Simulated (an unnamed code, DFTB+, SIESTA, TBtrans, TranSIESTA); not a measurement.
# Transport through C chain with one S atom in line, part 3 of 6

Which level of theory is enough for the transmission of C chain with one S atom in line? The current runs along the third cell vector; the first and last atoms are layers of the leads.

SIESTA 5.4.2, TranSIESTA 5.4.2, TBtrans 5.4.2, the unnamed code and DFTB+ 25.1 with libNEGF; PBE, numerical atomic orbitals (DZP), PseudoDojo norm-conserving files converted to PSML; other levels are named step by step (the session's first sound run).

So far, transmission at the Fermi level: step 4 (transmission at zero bias, case PBE, DZP) 1.79; step 5 (unnamed code, PBE, case plane waves) 1.82. Also open channels of the lead: step 4 2.00.

## Step 6: The open system under bias, bias 0.3 V

This step: PBE, numerical atomic orbitals (DZP), PseudoDojo norm-conserving files converted to PSML; open system by non-equilibrium Green functions (TranSIESTA 5.4.2).

The lower lead's level is set to +0.15 eV and the upper one's to -0.15 eV. The run starts from the density of the voltage before, since a large jump in bias often fails to converge.

Contents of DEV.fdf:

```
SystemLabel DEV
NumberOfAtoms 17
NumberOfSpecies 2
%block ChemicalSpeciesLabel
  1 6 C
  2 16 S
%endblock ChemicalSpeciesLabel
LatticeConstant 1.0 Ang
%block LatticeVectors
  9.000000 0.000000 0.000000
  0.000000 9.000000 0.000000
  0.000000 0.000000 22.474600
%endblock LatticeVectors
AtomicCoordinatesFormat Ang
%block AtomicCoordinatesAndAtomicSpecies
  4.500000 4.500000 0.640000 1
  4.500000 4.500000 1.920000 1
  4.500000 4.500000 3.200000 1
  4.500000 4.500000 4.480000 1
  4.500000 4.500000 5.760000 1
  4.500000 4.500000 7.040000 1
  4.500000 4.500000 8.320000 1
  4.500000 4.500000 9.600000 1
  4.500000 4.500000 11.237300 2
  4.500000 4.500000 12.874600 1
  4.500000 4.500000 14.154600 1
  4.500000 4.500000 15.434600 1
  4.500000 4.500000 16.714600 1
  4.500000 4.500000 17.994600 1
  4.500000 4.500000 19.274600 1
  4.500000 4.500000 20.554600 1
  4.500000 4.500000 21.834600 1
%endblock AtomicCoordinatesAndAtomicSpecies
XC.Functional GGA
XC.Authors PBE
PAO.BasisSize DZP
PAO.EnergyShift 0.01 Ry
PAO.SplitNorm 0.15
Mesh.Cutoff 250 Ry
ElectronicTemperature 300 K
Spin non-polarized
MaxSCFIterations 120
SCF.MustConverge true
SCF.DM.Tolerance 0.002
SCF.H.Tolerance 0.03 eV
TS.SCF.DM.Tolerance 0.0001
TS.SCF.H.Tolerance 3.675e-04 Ry
SCF.Mixer.Method Pulay
SCF.Mixer.Weight 0.1
SCF.Mixer.History 4
WriteMullikenPop 1
%block kgrid.MonkhorstPack
  1 0 0 0.0
  0 1 0 0.0
  0 0 7 0.0
%endblock kgrid.MonkhorstPack
%block TS.Elecs
  Left
  Right
%endblock TS.Elecs
%block TS.Elec.Left
  HS ELEC.TSHS
  chemical-potential Left
  semi-inf-direction -A3
  electrode-position 1
  bulk true
  Eta 0.0001 eV
  Out-of-core true
  tbt.Out-of-core false
%endblock TS.Elec.Left
%block TS.Elec.Right
  HS ELEC.TSHS
  chemical-potential Right
  semi-inf-direction +A3
  electrode-position end -1
  bulk true
  Eta 0.0001 eV
  Out-of-core true
  tbt.Out-of-core false
%endblock TS.Elec.Right
%block TS.ChemPots
  Left
  Right
%endblock TS.ChemPots
%block TS.ChemPot.Left
  mu V/2
  contour.eq
    begin
      C-Left
      T-Left
    end
%endblock TS.ChemPot.Left
%block TS.Contour.C-Left
  part circle
  from -40.0 eV + V/2 to -10 kT + V/2
  points 25
  method g-legendre
%endblock TS.Contour.C-Left
%block TS.Contour.T-Left
  part tail
  from prev to inf
  points 10
  method g-fermi
%endblock TS.Contour.T-Left
%block TS.ChemPot.Right
  mu -V/2
  contour.eq
    begin
      C-Right
      T-Right
    end
%endblock TS.ChemPot.Right
%block TS.Contour.C-Right
  part circle
  from -40.0 eV - V/2 to -10 kT - V/2
  points 25
  method g-legendre
%endblock TS.Contour.C-Right
%block TS.Contour.T-Right
  part tail
  from prev to inf
  points 10
  method g-fermi
%endblock TS.Contour.T-Right
TS.Elecs.Neglect.Principal true
TS.Contours.Eq.Pole 2.5 eV
%block TS.Contours.nEq
  neq
%endblock TS.Contours.nEq
%block TS.Contour.nEq.neq
  part line
  from -|V|/2 - 5 kT to |V|/2 + 5 kT
  delta 0.02 eV
  method mid-rule
%endblock TS.Contour.nEq.neq
Diag.ParallelOverK true
SaveElectrostaticPotential true
DM.UseSaveDM true
SolutionMethod transiesta
TS.Voltage 0.3 eV
TS.SCF.dQ.Converge false
TS.Contours.nEq.Eta 0.005 eV
```

Launch:

```sh
$ OMP_NUM_THREADS=1 siesta DEV.fdf > dzp.scf0.3.out
```

Log:

```text
[set-up: chosen lines alone; mixer, timer, moment and ruler lines and repeats of a warning are left out throughout]
                           *  WELCOME TO SIESTA  *
reinit: Reading from file DEV.fdf
reinit: System Label: DEV
# WARNING: This information might be incomplete!
siesta: System type = chain
initatomlists: Number of atoms, orbitals, and projectors:     17   221   146
redata: Spin configuration                          = none
redata: Mesh Cutoff                                 =   250.0000 Ry
redata: Max. number of SCF Iter                     =      120
Total number of electrons:    70.000000
siesta: k-grid: Number of k-points = 4
ts: Voltage                                         =    0.3000 Volts
ts: Electronic temperature                          =  300.000000 K
ts: Solution method                                 =    BTD
ts:           >> Electrodes <<
ts: >> Left
ts:   Semi-infinite direction for electrode         = negative wrt. E3
ts:   Chemical shift                                =    0.150000 eV
ts:   Electronic temperature                        =  300.000000 K
ts:   Bulk H, S in electrode region                 =    T
ts: >> Right
ts:   Semi-infinite direction for electrode         = positive wrt. E3
ts:   Chemical shift                                =   -0.150000 eV
ts:   Electronic temperature                        =  300.000000 K
ts:   Bulk H, S in electrode region                 =    T
ts:            >> Residual contour <<
ts:    Number of poles                              =   16
ts:    Number of poles                              =   16
ts:          >> Equilibrium contour <<
ts:         >> non-Equilibrium contour <<
 Left principal cell is perfect!
 Right principal cell is perfect!
Attempting to read DM, EDM from TSDE file... Succeeded...
                     *  WELCOME TO TRANSIESTA  *
InitMesh: MESH = 90 x 90 x 216 = 1749600
InitMesh: Mesh cutoff (required, used) =   250.000   255.285 Ry
[...]
transiesta: Charge distribution, target =     70.00000
Total charge                  [Q]  :     69.99705
Device                        [D]  :     20.27532
Left                          [E1] :    22.42620
Left                 / device [C1] :     1.62589
Right                         [E2] :    22.42620
Right                / device [C2] :     1.62589
Other                         [O]  :      1.61756
Excess charge                [dQ]  : -2.95062E-03
ts-q:         D        E1        C1        E2        C2         dQ
ts-q:    20.557    22.426     1.678    22.426     1.459  0.163E+00
[...]
iscf     Eharris(eV)        E_KS(eV)     FreeEng(eV)     dDmax    Ef(eV) dHmax(eV)
ts-scf:    1    -4110.090906    -4117.934405    -4117.934405  0.300608 -4.876561  6.892952
ts-q:    21.489    22.426    -6.009    22.426     1.670 -0.638E+01
ts-scf:    2    -3230.330846    -3822.483289    -3822.483289 15.704861 -4.876561 83.244452
ts-q:    21.289    22.426     1.694    22.426     1.681  0.113E+01
ts-scf:    3    -4208.083105    -4137.546163    -4137.546163 15.520019 -4.876561  8.204199
ts-q:    20.065    22.426     1.690    22.426     1.659 -0.117E+00
ts-scf:    4    -4110.683436    -4126.823220    -4126.823220  0.578611 -4.876561  5.557612
ts-q:    20.800    22.426     1.680    22.426     1.642  0.592E+00
ts-scf:    5    -4126.807184    -4128.603147    -4128.603147  0.323890 -4.876561  4.519692
ts-q:    20.390    22.426     1.659    22.426     1.606  0.124E+00
ts-scf:    6    -4117.811662    -4123.769964    -4123.769964  0.207486 -4.876561  3.070831
ts-q:    20.842    22.426     1.195    22.426     1.645  0.152E+00
ts-scf:    7    -4098.289451    -4113.897238    -4113.897238  0.732217 -4.876561  8.296237
ts-q:    20.321    22.426     1.657    22.426     1.586  0.334E-01
ts-scf:    8    -4127.168456    -4123.147316    -4123.147316  0.704234 -4.876561  1.719157
ts-q:    19.815    22.426     1.626    22.426     1.666 -0.423E+00
ts-scf:    9    -4117.196870    -4121.435494    -4121.435494  0.204734 -4.876561  6.775082
ts-q:    20.412    22.426     1.655    22.426     1.640  0.177E+00
ts-scf:   10    -4128.775437    -4126.088420    -4126.088420  0.207397 -4.876561  1.349524
ts-q:    20.312    22.426     1.638    22.426     1.616  0.359E-01
ts-scf:   11    -4121.048015    -4123.592899    -4123.592899  0.045400 -4.876561  0.728609
ts-q:    20.267    22.426     1.629    22.426     1.618 -0.165E-01
[... further lines left out ...]
ts-q:    20.280    22.426     1.628    22.426     1.623  0.394E-03
ts-scf:   20    -4123.256386    -4123.366355    -4123.366355  0.004825 -4.876561  0.031093
ts-q:    20.272    22.426     1.629    22.426     1.624 -0.553E-02
ts-scf:   21    -4123.473170    -4123.420394    -4123.420394  0.005100 -4.876561  0.121117
ts-q:    20.278    22.426     1.628    22.426     1.624 -0.530E-03
ts-scf:   22    -4123.382564    -4123.401410    -4123.401410  0.003369 -4.876561  0.028709
ts-q:    20.279    22.426     1.628    22.426     1.624  0.224E-03
ts-scf:   23    -4123.425711    -4123.413542    -4123.413542  0.000917 -4.876561  0.023125
ts-q:    20.280    22.426     1.628    22.426     1.624  0.173E-02
ts-scf:   24    -4123.457373    -4123.435383    -4123.435383  0.001134 -4.876561  0.009024
ts-q:    20.280    22.426     1.628    22.426     1.624  0.126E-02
ts-scf:   25    -4123.418553    -4123.426993    -4123.426993  0.000239 -4.876561  0.010462
ts-q:    20.280    22.426     1.628    22.426     1.624  0.129E-02
ts-scf:   26    -4123.446879    -4123.436937    -4123.436937  0.000567 -4.876561  0.010874
ts-q:    20.280    22.426     1.628    22.426     1.624  0.180E-02
ts-scf:   27    -4123.443742    -4123.440330    -4123.440330  0.000268 -4.876561  0.004404
ts-q:    20.281    22.426     1.628    22.426     1.624  0.283E-02
ts-scf:   28    -4123.432906    -4123.436554    -4123.436554  0.000894 -4.876561  0.013821
ts-q:    20.280    22.426     1.628    22.426     1.624  0.150E-02
ts-scf:   29    -4123.422524    -4123.429614    -4123.429614  0.000600 -4.876561  0.002651
ts-q:    20.280    22.426     1.628    22.426     1.624  0.151E-02
ts-scf:   30    -4123.440995    -4123.435304    -4123.435304  0.000215 -4.876561  0.004788
ts-q:    20.280    22.426     1.628    22.426     1.624  0.164E-02
ts-scf:   31    -4123.434066    -4123.434682    -4123.434682  0.000084 -4.876561  0.002525
SCF Convergence by DM+H criterion
max |DM_out - DM_in|         :     0.0000843375
max |H_out - H_in|      (eV) :     0.0025250361
     Q(TS) - Q(dev)          :     0.0016394703
SCF cycle converged after 31 iterations
[...]
siesta: E_KS(eV) =            -2893.7795
[...]
Max    3.999891    constrained
[...]
Max    3.999891    constrained
[...]
transiesta: Charge distribution, target =     70.00000
Total charge                  [Q]  :     70.00164
Device                        [D]  :     20.28014
Left                          [E1] :    22.42620
Left                 / device [C1] :     1.62770
Right                         [E2] :    22.42620
Right                / device [C2] :     1.62385
Other                         [O]  :      1.61756
Excess charge                [dQ]  :  1.63947E-03
[...]
siesta: Final energy (eV):
siesta:  Band Struct. =    -912.061819
siesta:       Kinetic =    1858.992293
siesta:       Hartree =    3654.404600
siesta:         Edftu =       0.000000
siesta:       Eso     =       0.000000
siesta:    Ext. field =       0.000000
siesta:         Exch. =    -916.979370
siesta:         Corr. =     -83.831245
siesta:     Bulk bias =       0.000000
siesta:   Exch.-corr. =   -1000.810615
siesta:  Ion-electron =   -9002.513815
siesta:       Ion-ion =    1596.147988
siesta:       Ekinion =       0.000000
siesta: D3 dispersion =       0.000000
siesta:         Total =   -2893.779548
ts:         E-dN  =       0.155890
ts:     Band Stru =    -312.457912
ts:       Kinetic =     567.587772
ts:      Ion-elec =   -8940.764428
ts:         Total =   -4123.434682
siesta:         Fermi =      -4.876561
siesta: Atomic forces (eV/Ang):
siesta:      1    0.000000   -0.000000    0.485223
siesta:      2   -0.000000    0.000000   -0.790780
siesta:      3    0.000000    0.000000    0.862210
siesta:      4   -0.000000    0.000000   -0.931394
siesta:      5   -0.000000    0.000000    1.040236
siesta:      6   -0.000000    0.000000   -0.912859
siesta:      7    0.000000    0.000000    1.076905
siesta:      8    0.000000   -0.000000   -0.793430
siesta:      9   -0.000000    0.000000    3.999891
siesta:     10   -0.000000   -0.000000   -2.881277
siesta:     11    0.000000    0.000000   -1.454361
siesta:     12    0.000000   -0.000000    1.367732
siesta:     13    0.000000   -0.000000   -0.969159
siesta:     14    0.000000   -0.000000    0.944403
siesta:     15   -0.000000    0.000000   -0.859404
siesta:     16   -0.000000   -0.000000    0.779350
siesta:     17   -0.000000    0.000000   -1.052231
siesta: ----------------------------------------
siesta:    Tot    0.000000    0.000000   -0.088946
[...]
WARNING: BASIS_ENTHALPY and BASIS_HARRIS_ENTHALPY files are deprecated. They will be removed in future releases.
[...]
Mulliken Atomic Populations:
Atom #   charge [q] valence [e]  Species
     1    -0.001032    4.001032  C
     2    -0.001673    4.001673  C
     3    -0.003432    4.003432  C
     4    -0.000931    4.000931  C
     5    -0.009538    4.009538  C
     6    -0.032219    4.032219  C
     7    -0.040837    4.040837  C
     8    -0.041764    4.041764  C
     9     0.217985    5.782015  S
    10    -0.000720    4.000720  C
    11    -0.040578    4.040578  C
    12    -0.032153    4.032153  C
    13    -0.007832    4.007832  C
    14    -0.000776    4.000776  C
    15    -0.003432    4.003432  C
    16    -0.001673    4.001673  C
    17    -0.001032    4.001032  C
--------------------
 Total    -0.001639
[...]
dhscf: Vacuum level (max, mean) =    0.047455   -0.163125 eV
[...]
InitMesh               1       0.051       0.051     0.05
[...]
Job completed
Job completed
```

Numbers from this step:

```yaml
excess_charge_of_the_open_region: 0.00164 e
```

The potential energy less that at 0 V, bias 0.3 V oscillates, so the rows of the table below give means over windows of 1.35 Å about each position, cut where the curve ends. Its maxima inside the range that stand out by 2 % of the span (Å: eV): 8.6: 0.169, 10.0: 0.411, 11.3: 0.196, 13.2: -0.155, 14.6: -0.122, 17.7: -0.125. Its minima: 4.6: 0.130, 9.2: 0.123, 10.8: 0.129, 12.6: -0.250, 13.7: -0.177, 15.5: -0.144.

Electrostatic, mean over the points within 1.5 Å of the atoms' projections. The potential energy less that at 0 V, bias 0.3 V by z; means over each step:

```tsv
z (Å)	potential energy less that at 0 V, bias 0.3 V (eV)
0.68	0.146
2.03	0.138
3.38	0.133
4.73	0.131
6.08	0.138
7.43	0.138
8.78	0.148
10.13	0.279
11.48	0.130
12.83	-0.183
14.18	-0.146
15.53	-0.140
16.88	-0.129
18.23	-0.126
19.58	-0.133
20.93	-0.141
22.28	-0.148
```

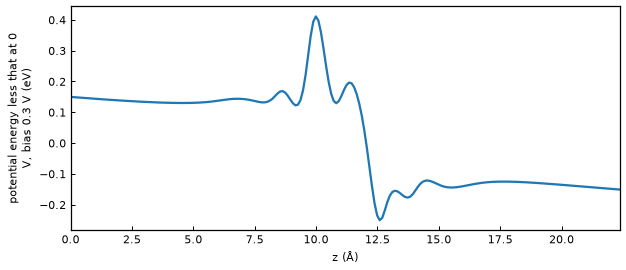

Potential energy less that at 0 V, bias 0.3 V against z.

The open region is not held to a fixed charge; it ends 0.0016 electron over neutrality, which is small. The potential overshoots the leads' levels inside the junction.

## Step 7: Transmission and current under bias, case PBE, DZP, bias 0.3 V

This step: PBE, numerical atomic orbitals (DZP), PseudoDojo norm-conserving files converted to PSML; open system by non-equilibrium Green functions (TBtrans 5.4.2).

The transmission is formed anew from the Hamiltonian under bias, and the current is its integral weighted by the difference of the leads' Fermi functions.

Contents of TBT.fdf:

```
TS.Voltage 0.3 eV
%block TBT.k
  1 0 0 0.0
  0 1 0 0.0
  0 0 1 0.0
%endblock TBT.k
%block TBT.Contour.line
  from -2.0125 eV to 2.0125 eV
  delta 0.025 eV
  method mid-rule
%endblock TBT.Contour.line
TBT.T.Bulk true
TBT.DOS.Gf true
TBT.T.Eig 3
TBT.Elecs.Eta 0.0001 eV
TBT.DOS.A true
TBT.Current.Orb true
%include DEV.fdf
```

Launch:

```sh
$ OMP_NUM_THREADS=1 tbtrans TBT.fdf > dzp.tbt0.3.out
```

Log:

```text
[set-up: chosen lines alone; mixer, timer, moment and ruler lines and repeats of a warning are left out throughout]
                           *  WELCOME TO TBtrans  *
reinit: Reading from file TBT.fdf
reinit: System Label: DEV
tbt: Number of transport k-points = 1
tbt: Electronic temperature (reference)             =  300.0000 K
tbt: Voltage                                        =    0.3000 Volts
tbt:           >> Electrodes <<
tbt: >> Left
tbt:   Chemical shift                               =    0.150000 eV
tbt:   Electronic temperature                       =  300.000000 K
tbt:   Electrode self-energy imaginary Eta          =  0.1000E-03 eV
tbt: >> Right
tbt:   Chemical shift                               =   -0.150000 eV
tbt:   Electronic temperature                       =  300.000000 K
tbt:   Electrode self-energy imaginary Eta          =  0.1000E-03 eV
ts:              >> TBtrans contour <<
 Left principal cell is perfect!
 Right principal cell is perfect!
Region (5): [A]-device
  [ 7 -- 11 ]
  [ 1 -- 6 ]
  [ 7 -- 10 ]
  [ 12 -- 17 ]
  [ 8 -- 11 ]
Region (2): [TRI] device region
tbt: Estimated file size of DEV.TBT.nc: 2.637 MB
[...]
Currents (ensure entire Fermi function window):
Left -> Right, V [V] / I [A]: 0.300000     V / 0.208654E-04 A
Left -> Right, V [V] / P [W]: 0.300000     V / -.313918E-05 W
```

Numbers from this step:

```
transmission at the Fermi level : 1.795
current                         : 4.17e-5 A, both spins
```

One spin; bias 0.3 V. The transmission by energy, zero at the mean Fermi level:

```tsv
energy (eV)	transmission
-2.000	1.94
-1.800	1.93
-1.600	1.91
-1.400	1.90
-1.200	1.89
-1.000	1.87
-0.800	1.86
-0.600	1.84
-0.400	1.83
-0.200	1.81
0.000	1.80
0.200	1.78
0.400	1.76
0.600	1.74
0.800	1.73
1.000	1.71
1.200	1.69
1.400	1.68
1.600	1.66
1.800	1.64
2.000	1.62
```

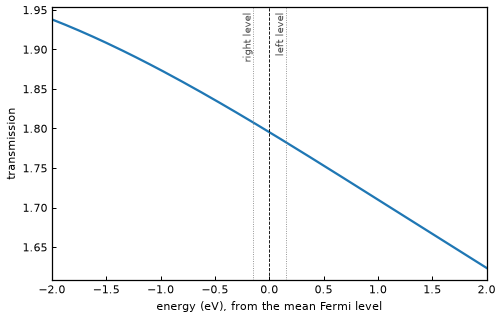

Transmission, plotted against energy.

The current is 41.7 μA for both spins, so I/V is 1.80 G0. TBtrans prints one spin, half of that. It rests on the potential of the step before, which overshoots the leads' levels, so it shares that doubt. By hand: Landauer's sum over the window from -0.15 to 0.15 eV: T at five even points is 1.81, 1.80, 1.80, 1.79, 1.78, Simpson's rule gives a mean of 1.80, and I ≈ 77.48 µS × 1.80 × 0.3 V = 41.7 μA, with sharp Fermi edges.

## Step 8: Self-consistent junction under bias, bias 0.6 V

This step: PBE, numerical atomic orbitals (DZP), PseudoDojo norm-conserving files converted to PSML; open system by non-equilibrium Green functions (TranSIESTA 5.4.2).

The bias moves on to 0.6 V from the last converged density.

DEV.fdf, as its differences from that of step 6:

```diff
@@ -139,3 +139,3 @@
 SolutionMethod transiesta
-TS.Voltage 0.3 eV
+TS.Voltage 0.6 eV
 TS.SCF.dQ.Converge false
```

Launch:

```sh
$ OMP_NUM_THREADS=1 siesta DEV.fdf > dzp.scf0.6.out
```

Log:

```text
[...]
initatomlists: Number of atoms, orbitals, and projectors:     17   221   146
siesta: k-grid: Number of k-points = 4
ts: Voltage                                         =    0.6000 Volts
Attempting to read DM, EDM from TSDE file... Succeeded...
InitMesh: MESH = 90 x 90 x 216 = 1749600
[...]
iscf     Eharris(eV)        E_KS(eV)     FreeEng(eV)     dDmax    Ef(eV) dHmax(eV)
[...]
ts-scf:   57    -4123.266409    -4123.302081    -4123.302081  0.001736 -4.876561  0.005772
ts-q:    20.287    22.426     1.625    22.426     1.624  0.641E-02
[...]
ts-q:    20.288    22.426     1.625    22.426     1.624  0.640E-02
ts-scf:   60    -4123.303501    -4123.304446    -4123.304446  0.000068 -4.876561  0.002008
[...]
SCF Convergence by DM+H criterion
max |DM_out - DM_in|         :     0.0000675826
max |H_out - H_in|      (eV) :     0.0020076657
     Q(TS) - Q(dev)          :     0.0064025282
SCF cycle converged after 60 iterations
Total charge                  [Q]  :     70.00640
Excess charge                [dQ]  :  6.40253E-03
siesta:         Total =   -2893.649313
siesta:         Fermi =      -4.876561
dhscf: Vacuum level (max, mean) =    0.197430   -0.150637 eV
Job completed
```

The potential energy less that at 0 V, bias 0.6 V oscillates, so the rows of the table below give means over windows of 2.5 Å about each position, cut where the curve ends. Its maxima inside the range that stand out by 2 % of the span (Å: eV): 7.1: 0.291, 8.6: 0.264, 10.0: 0.574, 11.3: 0.339, 14.2: -0.200, 17.5: -0.241. Its minima: 4.7: 0.254, 8.1: 0.244, 9.2: 0.198, 10.8: 0.220, 13.6: -0.226, 15.3: -0.301.

Electrostatic, mean over the points within 1.5 Å of the atoms' projections. Table of potential energy less that at 0 V, bias 0.6 V by z; means over each step:

```tsv
z (Å)	potential energy less that at 0 V, bias 0.6 V (eV)
0.0	0.291
2.5	0.269
5.0	0.258
7.5	0.271
10.0	0.327
12.5	-0.0164
15.0	-0.257
17.5	-0.246
20.0	-0.267
```

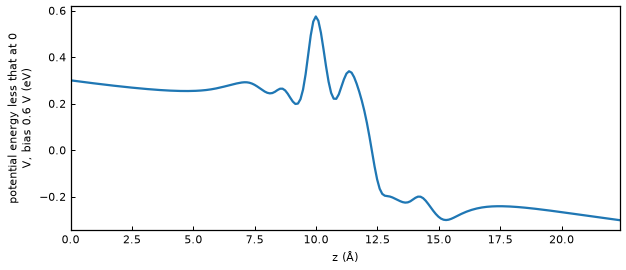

Potential energy less that at 0 V, bias 0.6 V against z.

The open region is not held to a fixed charge; it ends 0.0064 electron over neutrality, which is small. The potential overshoots the leads' levels inside the junction.

(Continued in part 4 of 6.)

[Logs are printed without paths, hosts, clocks, repeated set-up lines and the standing remarks that a program may print on its own settings, such as how far it seeks lower states.]

[Hosts, paths, dates, database ids (printed as entryN), source tags and the programs' standing remarks are cut or masked in the printed files.]

[The hand estimate by Mott's formula is printed only where it lies within 25 % of the full integral.]
